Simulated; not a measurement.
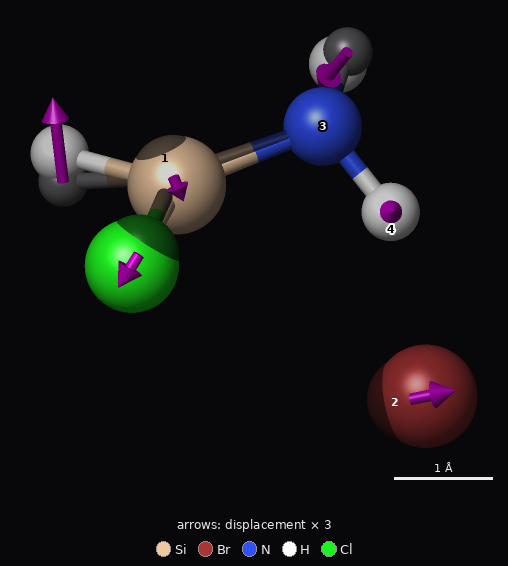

A constrained relaxation of SiNH$_{3}$BrCl. The starting structure is drawn faded, the final one solid; purple arrows show the displacements, 3 times their true length. The two geometries are superimposed by the best rigid fit.

Style: ball-and-stick. Shown at a tilt.

The reaction that was planned forms Br2–H4 and breaks Si1–Br2, N3–H4 (atoms numbered from 1 in input order).

These are results of RKS PBE0-D4/def2-SVP, not measurements.

Input file:
```yaml
crystal:
  periodic: [false, false, false]
  atoms:
    - {symbol: Si, position_ang: [-0.804300, -0.497200, 0.266600]}
    - {symbol: Br, position_ang: [1.336900, 0.719400, -2.084800]}
    - {symbol: N, position_ang: [0.499500, 0.403900, 0.745400]}
    - {symbol: H, position_ang: [1.132700, 0.648700, -0.150000]}
    - {symbol: H, position_ang: [-2.181600, -0.077100, 0.121800]}
    - {symbol: Cl, position_ang: [-0.476500, -2.337400, -0.335300]}
    - {symbol: H, position_ang: [0.493200, 1.139600, 1.436400]}
basis:
  gaussian: {orbitals: def2-SVP}
hamiltonian: {xc: pbe0, dispersion: d4}
relax: {f_tol: 0.04, max_steps: 150, escape_saddle: false, constraints: [{distance: [1, 3]}, {distance: [0, 1]}, {distance: [2, 3]}]}
```

Command:
```bash
dft run in.yaml --threads 4 --pin off --events-out ev --progress --plain --max-ram 9574MiB
```

### Which element moves most?

Hydrogen: up to 0.31 Å, against 0.17 Å for bromine.

### Describe the change and its energy.

Over 5 geometry steps the energy falls by 15.7 kJ/mol. The largest force component left free by the constraints goes from 1.1 to 0.024 eV/Å. H5 moves most after the best rigid fit: 0.31 Å. Largest moves by element: H 0.31 Å, Br 0.17 Å, Cl 0.14 Å, Si 0.09 Å, N 0.01 Å. Among the contacts that change: Si1–Cl6 1.964 → 2.005 Å, Si1–H5 1.447 → 1.475 Å, N3–H7 1.009 → 1.018 Å, Si1–N3 1.656 → 1.648 Å. Bond angles that change, for instance: Si1–N3–H7 126.1° → 120.9°, N3–Si1–H5 128.3° → 124.4°, N3–Si1–Cl6 117.9° → 121.7°. The run took 8.5 s on 4 threads of Arm Neoverse V2 (shared host).
